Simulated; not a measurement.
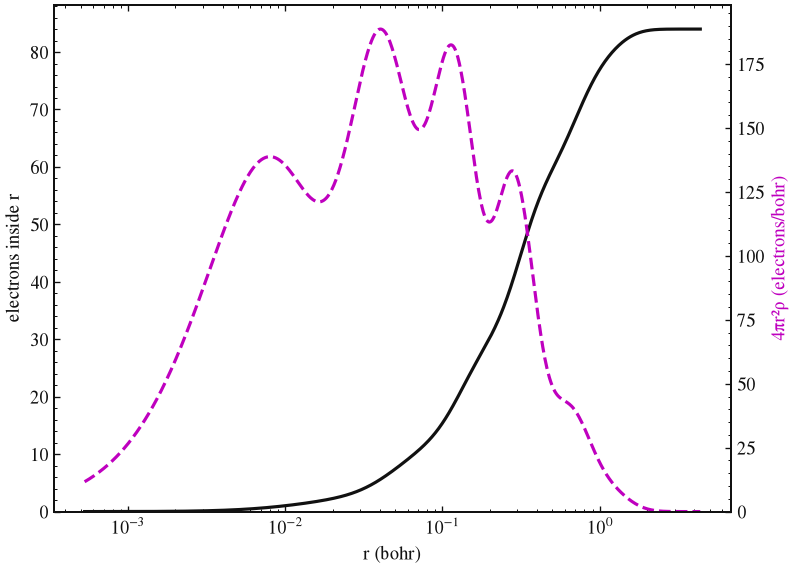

Am¹¹⁺ (Z = 95, 84 electrons); electrons: [Xe] 4f14 5d10 5f2 6s2 6p2. Computed with the in-house radial solver: scalar-relativistic Kohn-Sham, BLYP, spin-unpolarised, spherical densities, point nucleus.

The plot shows the number of electrons inside radius r (solid) and the radial density 4πr²ρ (dashed).

Question: Describe it and give its main numbers.

Answer: The count levels off at 84 electrons. Half of them lie within 0.293 bohr, 90 % within 0.934 bohr and 99 % within 1.70 bohr. The radial density has minima at 0.0164, 0.0714 and 0.199 bohr, where the count stands at 1.8, 10.8 and 30.1; these part the shells that the density resolves.

Timing: the run behind this took 0.19 s of wall time on one thread (processor not recorded).
